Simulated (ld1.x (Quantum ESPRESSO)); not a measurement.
# A PAW potential for Tb, from input to tests

Task: generate the file, and judge it by its errors in other configurations, its logarithmic derivatives, its ghosts and its cutoff.

Method: ld1.x (Quantum ESPRESSO) 7.5, LDA (PW92), scalar-relativistic.

## 1. The atom and the settings

The settings as typed:

```json
{
 "element": "terbium (Tb, Z = 65)",
 "type": "PAW",
 "frozen core": "[Kr] 4d10",
 "valence charge": "19",
 "reference configuration": "4f9 5s2 5p6 5d0 6s2 6p0",
 "partial waves": "5s (bound): rcut 1.70, rcutus 2.15 bohr; 6s (bound): rcut 1.70, rcutus 2.15 bohr; 5p (bound): rcut 2.10, rcutus 2.70 bohr; 6p (bound, empty): rcut 2.10, rcutus 2.70 bohr; 5d (bound, empty): rcut 1.85, rcutus 2.55 bohr; 5d channel at 0.9 Ry: rcut 1.85, rcutus 2.55 bohr; 4f (bound): rcut 0.60, rcutus 0.65 bohr; 4f channel at 1.1 Ry: rcut 0.60, rcutus 0.65 bohr",
 "local potential": "all-electron potential smoothed inside 0.50 bohr (lloc = -2)",
 "core correction": "Bessel-smoothed model core, default radius (core density twice the valence density)",
 "augmentation charge": "PSQ, inside the norm-conserving radii"
}
```

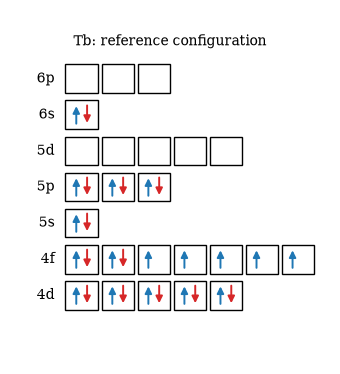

The outer shells as boxes. The arrows follow Hund's rule for the drawing; the calculation itself is spin-unpolarised.

The nodes and maxima of the atom's own shells, from an earlier all-electron run, set the scale for the radii.

All-electron outer shells of the reference configuration (LDA (PW92), scalar-relativistic, ld1.x):

| shell | level (eV) | outermost node (bohr) | outermost maximum (bohr) |
| --- | --- | --- | --- |
| 4p | -279.78 | 0.28 | 0.53 |
| 4d | -146.78 | 0.26 | 0.55 |
| 5s | -47.63 | 0.64 | 1.18 |
| 5p | -24.95 | 0.69 | 1.35 |
| 6s | -3.85 | 1.60 | 3.45 |
| 4f | -3.24 | – | 0.56 |
| 5d | -1.46 | 0.78 | 2.14 |
| 6p | -1.22 | 1.95 | 4.83 |

## 2. The generation run

Input file Tb.in:

```
 &input
   title='Tb', zed=65., rel=1, dft='PW', iswitch=3,
   config='[Xe] 4f9 5d0 6s2 6p0',
   nld=4, rlderiv=2.95, eminld=-6.0, emaxld=5.0, deld=0.02
 /
 &inputp
   pseudotype=3, lpaw=.true., tm=.true., lloc=-2, rcloc=0.50,
   nlcc=.true., new_core_ps=.true.,
   which_augfun='PSQ', rmatch_augfun_nc=.true.,
   file_pseudopw='Tb.UPF', file_wfcaegen='ae.wfc', file_wfcncgen='nc.wfc', file_beta='beta', file_chi='chi', file_wfcusgen='us.wfc'
 /
8
5S  1  0   2.00   0.00  1.70  2.15  0.0
6S  2  0   2.00   0.00  1.70  2.15  0.0
5P  2  1   6.00   0.00  2.10  2.70  0.0
6P  3  1   0.00   0.00  2.10  2.70  0.0
5D  3  2   0.00   0.00  1.85  2.55  0.0
5D  3  2   0.00   0.90  1.85  2.55  0.0
4F  4  3   9.00   0.00  0.60  0.65  0.0
4F  4  3   0.00   1.10  0.60  0.65  0.0
 &test
   configts(1)='4f9 5s2 5p6 5d0 6s2 6p0'
 /
```

The run is started by

```bash
$ ld1.x < Tb.in > Tb.out
```

Output in Tb.out (without the banner and most projector matrices):

```text
     Program LD1 v.7.5
     --------------------------- All-electron run ----------------------------

     Tb
     scalar relativistic calculation

     atomic number is 65.00
     dft =PW   lsd =0 sic =0 latt =0  beta=0.20 tr2=1.0E-14
     Exchange-correlation= PW
                           (   1   4   0   0   0   0   0)
     mesh =1263 r(mesh) =  99.54529 a.u. xmin = -7.00 dx = 0.01250
     1 Ry =  13.60569312 eV, c = 137.03599908

     n l     nl                  e(Ry)          e(Ha)          e(eV)
     1 0     1S 1( 2.00)     -3808.2471     -1904.1235    -51813.8412
     2 0     2S 1( 2.00)      -631.3656      -315.6828     -8590.1670
     2 1     2P 1( 6.00)      -561.2543      -280.6272     -7636.2542
     3 0     3S 1( 2.00)      -139.9930       -69.9965     -1904.7019
     3 1     3P 1( 6.00)      -118.3728       -59.1864     -1610.5442
     4 0     4S 1( 2.00)       -27.6850       -13.8425      -376.6738
     4 1     4P 1( 6.00)       -20.5631       -10.2815      -279.7748
     3 2     3D 1(10.00)       -90.1463       -45.0731     -1226.5027
     5 0     5S 1( 2.00)        -3.5005        -1.7502       -47.6265
     5 1     5P 1( 6.00)        -1.8337        -0.9169       -24.9491
     4 2     4D 1(10.00)       -10.7881        -5.3940      -146.7792
     4 3     4F 1( 9.00)        -0.2380        -0.1190        -3.2385
     5 2     5D 1( 0.00)        -0.1075        -0.0537        -1.4622
     6 0     6S 1( 2.00)        -0.2831        -0.1415        -3.8517
     6 1     6P 1( 0.00)        -0.0897        -0.0448        -1.2200

     final scf error:  3.7E-15 reached in  29 iterations

     Etot =  -23402.431423 Ry,  -11701.215712 Ha, -318406.300275 eV

     Ekin =   25184.069288 Ry,   12592.034644 Ha,  342646.718317 eV
     Encl =  -57209.152294 Ry,  -28604.576147 Ha, -778370.169939 eV
     Eh   =    9118.912658 Ry,    4559.456329 Ha,  124069.127238 eV
     Exc  =    -496.261075 Ry,    -248.130537 Ha,   -6751.975891 eV

     normalization and overlap integrals

     s(1S/1S) =  1.000000  <r> =   0.0215  <r2> =    0.0006  r(max) =   0.0136
     s(2S/2S) =  1.000000  <r> =   0.0916  <r2> =    0.0099  r(max) =   0.0772
     s(2P/2P) =  1.000000  <r> =   0.0809  <r2> =    0.0080  r(max) =   0.0632
     s(3S/3S) =  1.000000  <r> =   0.2396  <r2> =    0.0656  r(max) =   0.2205
     s(3P/3P) =  1.000000  <r> =   0.2383  <r2> =    0.0658  r(max) =   0.2150
     s(4S/4S) =  1.000000  <r> =   0.5417  <r2> =    0.3314  r(max) =   0.5031
     s(4P/4P) =  1.000000  <r> =   0.5740  <r2> =    0.3749  r(max) =   0.5289
     s(3D/3D) =  1.000000  <r> =   0.2166  <r2> =    0.0551  r(max) =   0.1761
     s(5S/5S) =  1.000000  <r> =   1.3257  <r2> =    1.9814  r(max) =   1.1772
     s(5P/5P) =  1.000000  <r> =   1.5751  <r2> =    2.8318  r(max) =   1.3507
     s(4D/4D) =  1.000000  <r> =   0.6241  <r2> =    0.4524  r(max) =   0.5491
     s(4F/4F) =  1.000000  <r> =   0.9095  <r2> =    1.1623  r(max) =   0.5561
     s(5D/5D) =  1.000000  <r> =   3.3709  <r2> =   14.5164  r(max) =   2.1449
     s(6S/6S) =  1.000000  <r> =   4.1057  <r2> =   19.2117  r(max) =   3.4491
     s(6P/6P) =  1.000000  <r> =   5.8576  <r2> =   39.5530  r(max) =   4.8337

     ------------------------ End of All-electron run ------------------------

     --------------------- Generating PAW atomic setup --------------------

      Generating local potential from pseudized AE potential:
      Matching radius rcloc =   0.5000
      Enforcing V''(0)=0 (lloc=-2)

      Local pseudo, rcloc= 0.497 Estimated cut-off energy=   122.95 Ry

      Computing core charge for nlcc:

       r > 0.79 : true rho core
      Core charge pseudized with two Bessel functions
      Integrated core pseudo-charge :  26.60
      Wfc-us  5S rcutus= 2.172  Estimated cut-off energy=    11.72 Ry
      Wfc-us  6S rcutus= 2.172  Estimated cut-off energy=    23.66 Ry
      Wfc-us  5P rcutus= 2.720  Estimated cut-off energy=    11.67 Ry
      Wfc-us  6P rcutus= 2.720  Estimated cut-off energy=    21.86 Ry
      Wfc-us  5D rcutus= 2.523  Estimated cut-off energy=    17.60 Ry
      Wfc-us  5D rcutus= 2.523  Estimated cut-off energy=    22.04 Ry
      Wfc-us  4F rcutus= 0.654  Estimated cut-off energy=   358.84 Ry
      Wfc-us  4F rcutus= 0.654  Estimated cut-off energy=   362.53 Ry

     Required augmentation: PSQ   radius:    2.700000

     Q pseudized with Bessel functions
     Expected ecutrho=    1595.8334 due to l1=  3   l2=  3

     Estimated PAW energy = -713.056161 Ryd

     The PAW screened D coefficients
    24.01640    13.26325     0.00000     0.00000     0.00000     0.00000
     0.00000     0.00000
    13.26325     7.18218     0.00000     0.00000     0.00000     0.00000
     0.00000     0.00000
     0.00000     0.00000     0.92644     1.88720     0.00000     0.00000
     0.00000     0.00000
     0.00000     0.00000     1.88720     1.60242     0.00000     0.00000
     0.00000     0.00000
     0.00000     0.00000     0.00000     0.00000     0.20640     0.24009
     0.00000     0.00000
     0.00000     0.00000     0.00000     0.00000     0.24009     0.28707
     0.00000     0.00000
     0.00000     0.00000     0.00000     0.00000     0.00000     0.00000
    -2.39968    -1.92044
     0.00000     0.00000     0.00000     0.00000     0.00000     0.00000
    -1.92044    -1.53427

     The PAW descreened D coefficients (US)
     3.18771     1.58933     0.00000     0.00000     0.00000     0.00000
     0.00000     0.00000
     1.58933    -0.22426     0.00000     0.00000     0.00000     0.00000
     0.00000     0.00000
     0.00000     0.00000     3.96667     0.93218     0.00000     0.00000
     0.00000     0.00000
     0.00000     0.00000     0.93218    -9.22149     0.00000     0.00000
     0.00000     0.00000
     0.00000     0.00000     0.00000     0.00000     2.81245    -0.49984
     0.00000     0.00000
     0.00000     0.00000     0.00000     0.00000    -0.49984    -0.14667
     0.00000     0.00000
     0.00000     0.00000     0.00000     0.00000     0.00000     0.00000
     6.79368     5.65288
     0.00000     0.00000     0.00000     0.00000     0.00000     0.00000
     5.65288     4.70984

     ------------------- End of pseudopotential generation -------------------

     [... the all-electron block is printed once more ...]


     Computing logarithmic derivative in   2.95023
     Computing logarithmic derivative in   2.95023
     Computing the partial wave expansion
     R is outside the sphere for l=    0 j= 0.00
     R is outside the sphere for l=    0 j= 0.00
     R is outside the sphere for l=    1 j= 0.00
     R is outside the sphere for l=    1 j= 0.00
     R is outside the sphere for l=    2 j= 0.00
     R is outside the sphere for l=    2 j= 0.00
     R is outside the sphere for l=    3 j= 0.00
     R is outside the sphere for l=    3 j= 0.00

     ---------------------- Testing the pseudopotential ----------------------

     Tb
     scalar relativistic calculation

     atomic number is 65.00   valence charge is 19.00
     dft = SLA  PW   NOGX NOGC   lsd =0 sic =0 latt =0  beta=0.20 tr2=1.0E-14
     mesh =1263 r(mesh) =  99.54529 xmin = -7.00 dx = 0.01250

     n l     nl             e AE (Ry)        e PS (Ry)    De AE-PS (Ry)
     4 3     4F   1( 9.00)       -0.23803       -0.23793       -0.00010
     1 0     5S   1( 2.00)       -3.50048       -3.50082        0.00033
     2 1     5P   1( 6.00)       -1.83372       -1.83399        0.00026
     3 2     5D   1( 0.00)       -0.10747       -0.10755        0.00008
     2 0     6S   1( 2.00)       -0.28310       -0.28315        0.00006
     3 1     6P   1( 0.00)       -0.08967       -0.08982        0.00016

     eps = 5.6E-15  iter = 19

     Etot =  -23402.431423 Ry,  -11701.215712 Ha, -318406.300275 eV
     Etotps =  -713.050653 Ry,    -356.525326 Ha,   -9701.548364 eV

     Ekin =     494.828616 Ry,     247.414308 Ha,    6732.486295 eV
     Encl =    -956.362038 Ry,    -478.181019 Ha,  -13011.968397 eV
     Ehrt =     244.742899 Ry,     122.371449 Ha,    3329.896775 eV
     Ecxc =    -496.260130 Ry,    -248.130065 Ha,   -6751.963038 eV
     (Ecc =     -99.322059 Ry,     -49.661030 Ha,   -1351.345457 eV)

     ---------------------- End of pseudopotential test ----------------------
```

Wall time 2.5 s (1 thread of Neoverse-V1, shared host). This counts the later configuration tests of the new file too.

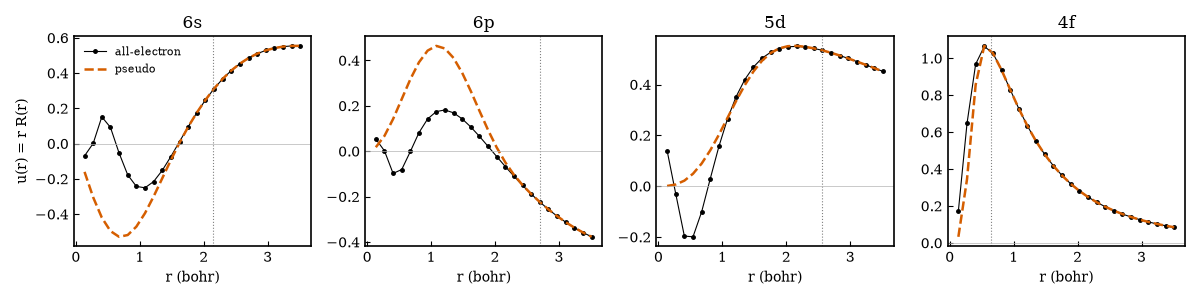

Bound waves of the atom and their pseudo partners (6s, 6p, 5d, 4f), with the matching radii dotted. The curves join 26 sampled radii, too few to resolve the innermost nodes.

## 3. Configuration tests

Input file Tb.test.in:

```
 &input
   title='Tb', zed=65., rel=1, dft='PW', iswitch=2,
   config='[Xe] 4f9 5d0 6s2 6p0'
 /
 &test
   file_pseudo='Tb.UPF', nconf=10,
   configts(1)='4f9 5s2 5p6 5d0 6s2 6p0',
   configts(2)='4f9 5s2 5p6 5d0 6s1 6p0',
   configts(3)='4f9 5s2 5p6 5d0 6s0 6p0',
   configts(4)='4f8 5s2 5p6 5d0 6s0 6p0',
   configts(5)='4f9 5s2 5p6 5d0 6s1 6p1',
   configts(6)='4f9 5s2 5p6 5d1 6s0 6p0',
   configts(7)='4f9 5s2 5p6 5d0 6s1.5 6p0',
   configts(8)='4f10 5s2 5p6 5d0 6s0 6p0',
   configts(9)='4f9 5s2 5p6 5d0 6s2 6p0', lsdts(9)=1,
   configts(10)='4f9 5s2 5p6 5d0 6s1 6p0', lsdts(10)=1
 /
```

The run is started by

```bash
$ ld1.x < Tb.test.in > Tb.test.out
```

Tb.test.out, the pseudopotential blocks:

```text
     ---------------------- Testing the pseudopotential ----------------------

     Tb
     scalar relativistic calculation

     atomic number is 65.00   valence charge is 19.00
     dft =SLA  PW   NOGX NOGC   lsd =0 sic =0 latt =0  beta=0.20 tr2=1.0E-14
     mesh =1263 r(mesh) =  99.54529 xmin = -7.00 dx = 0.01250

     n l     nl             e AE (Ry)        e PS (Ry)    De AE-PS (Ry)
     4 3     4F   1( 9.00)       -0.23803       -0.23793       -0.00010
     1 0     5S   1( 2.00)       -3.50048       -3.50082        0.00033
     2 1     5P   1( 6.00)       -1.83372       -1.83399        0.00026
     3 2     5D   1( 0.00)       -0.10747       -0.10755        0.00008
     2 0     6S   1( 2.00)       -0.28310       -0.28315        0.00006
     3 1     6P   1( 0.00)       -0.08967       -0.08982        0.00016

     eps = 1.0E-15  iter = 19

     Etot =  -23402.431423 Ry,  -11701.215712 Ha, -318406.300275 eV
     Etotps =  -713.050654 Ry,    -356.525327 Ha,   -9701.548376 eV

     Ekin =     494.828620 Ry,     247.414310 Ha,    6732.486351 eV
     Encl =    -956.362043 Ry,    -478.181021 Ha,  -13011.968465 eV
     Ehrt =     244.742899 Ry,     122.371450 Ha,    3329.896778 eV
     Ecxc =    -496.260130 Ry,    -248.130065 Ha,   -6751.963040 eV
     (Ecc =     -99.322059 Ry,     -49.661030 Ha,   -1351.345457 eV)

     ---------------------- End of pseudopotential test ----------------------

     ---------------------- Testing the pseudopotential ----------------------

     Tb
     [...]
     n l     nl             e AE (Ry)        e PS (Ry)    De AE-PS (Ry)
     4 3     4F   1( 9.00)       -0.71087       -0.70886       -0.00201
     1 0     5S   1( 2.00)       -3.97820       -3.97741       -0.00079
     2 1     5P   1( 6.00)       -2.30971       -2.30926       -0.00045
     3 2     5D   1( 0.00)       -0.53031       -0.53050        0.00019
     2 0     6S   1( 1.00)       -0.66182       -0.66180       -0.00002
     3 1     6P   1( 0.00)       -0.40709       -0.40379       -0.00330

     eps = 7.4E-17  iter = 35

     Etot =  -23401.963134 Ry,  -11700.981567 Ha, -318399.928875 eV
     Etotps =  -712.582093 Ry,    -356.291046 Ha,   -9695.173278 eV
     dEtot_ae =       0.468289 Ry
     dEtot_ps =       0.468561 Ry,   Delta E=      -0.000272 Ry

     [...]
     ---------------------- End of pseudopotential test ----------------------

     ---------------------- Testing the pseudopotential ----------------------

     Tb
     [...]
     n l     nl             e AE (Ry)        e PS (Ry)    De AE-PS (Ry)
     4 3     4F   1( 9.00)       -1.25888       -1.25566       -0.00322
     1 0     5S   1( 2.00)       -4.53293       -4.53193       -0.00099
     2 1     5P   1( 6.00)       -2.85997       -2.85968       -0.00029
     3 2     5D   1( 0.00)       -1.01132       -1.01197        0.00065
     2 0     6S   1( 0.00)       -1.05372       -1.05419        0.00047
     3 1     6P   1( 0.00)       -0.72856       -0.71742       -0.01114  !

     eps = 9.3E-15  iter = 65

     Etot =  -23401.101271 Ry,  -11700.550635 Ha, -318388.202628 eV
     Etotps =  -711.719742 Ry,    -355.859871 Ha,   -9683.440402 eV
     dEtot_ae =       1.330153 Ry
     dEtot_ps =       1.330912 Ry,   Delta E=      -0.000759 Ry

     [...]
     ---------------------- End of pseudopotential test ----------------------
```

7 tests gave no usable energy difference (4f8 5s2 5p6 5d0 6s0 6p0; 4f9 5s2 5p6 5d0 6s1 6p1; 4f9 5s2 5p6 5d1 6s0 6p0; 4f9 5s2 5p6 5d0 6s1.5 6p0; others); the test run stopped with "negative rho".

Excitation and ionisation energies from 4f9 5s2 5p6 5d0 6s2 6p0, with the error of the potential.

```tsv
valence configuration	charge	ΔE all-electron (eV)	error AE − PS (meV)
4f9 5s2 5p6 5d0 6s1 6p0	+1	6.371	-3.7
4f9 5s2 5p6 5d0 6s0 6p0	+2	18.098	-10
```

## 4. Scattering by logarithmic derivatives

Taken from the files of the generation run. The phase is arctan(r·u′/u) with u = r·R, unwrapped, with energies in Ry. A pole is an energy at which the radial function vanishes at the test radius. The pseudo phase is shifted by a multiple of π to meet the all-electron one at the reference energy. Levels narrower than the energy grid can be missing from the poles. Left out: s, p, where the overlap operator is not positive , so their phases aren't trusted. The last column is the largest difference on the grid between −1 and +1 Ry.

| channel | radius (bohr) | reference (Ry) | poles AE | poles PS | window around the reference with phases within 0.05 rad (Ry) | largest difference near zero (rad) |
| --- | --- | --- | --- | --- | --- | --- |
| d | 2.95 | -0.11 | 0.71 | -5.41, 0.71 | -5.4 to 2.9 | 0.001 |
| f | 2.95 | -0.24 | -0.20, 3.50 | -0.20, 3.50 | the whole range | 0.001 |

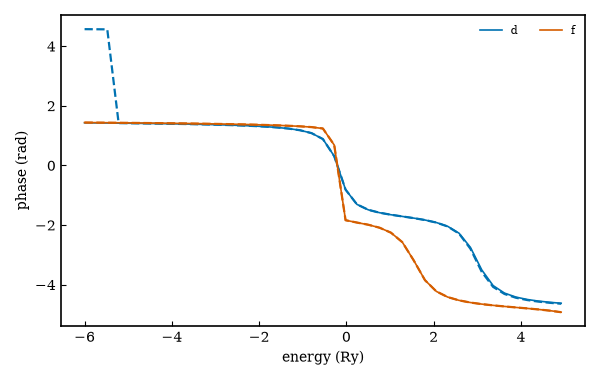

Phases by channel: all-electron solid, pseudo dashed.

## 5. Cutoff and ghost test in a Bessel basis

This step uses the generator's waves and projectors in a separate script. Basis: spherical Bessel functions vanishing at 20 bohr, q² up to the cutoff; potential fixed at the reference.

No cutoffs are read. The overlap operator is not positive in s, p (lowest eigenvalue -1.420), so the test is not defined there. Ghost test: ghost state, bound below the all-electron valence or empty levels of the same l: d at -73.4 eV (s, p not tested).

## 6. What came out

```
                                                quantity                                                    value
                                                 cutoffs                                           not determined
                                            bound ghosts                                           d at -73.42 eV
                            largest test error (AE − PS)  -10 meV, for 4f9 5s2 5p6 5d0 6s0 6p0 (7 tests unsolved)
largest phase difference near zero energy, channels read                                                0.001 rad
         lowest eigenvalue of the overlap (Bessel basis)                                               -1.420 (p)
               density cutoff estimated by the generator                                                  1596 Ry
```

In words: A bound ghost (d) makes it unfit for use: electrons can fall into a state that the atom doesn't have. The overlap operator is not positive definite in s, p, so a plane-wave run would break down once the basis is large enough. By total energies transferability is good where solved: the largest error is 10 meV on 18.1 eV, for 4f9 5s2 5p6 5d0 6s0 6p0. Atomic tests can pass in spite of a ghost, since they solve only for the levels asked. The test run broke off, so later configurations gave nothing; the verdict rests on few tests. No cutoffs are read. Near zero energy the phases of the channels with partial waves that could be evaluated agree within 0.001 rad. The pseudo curves have a pole with no partner nearby in the atom's: d at -5.41 Ry.
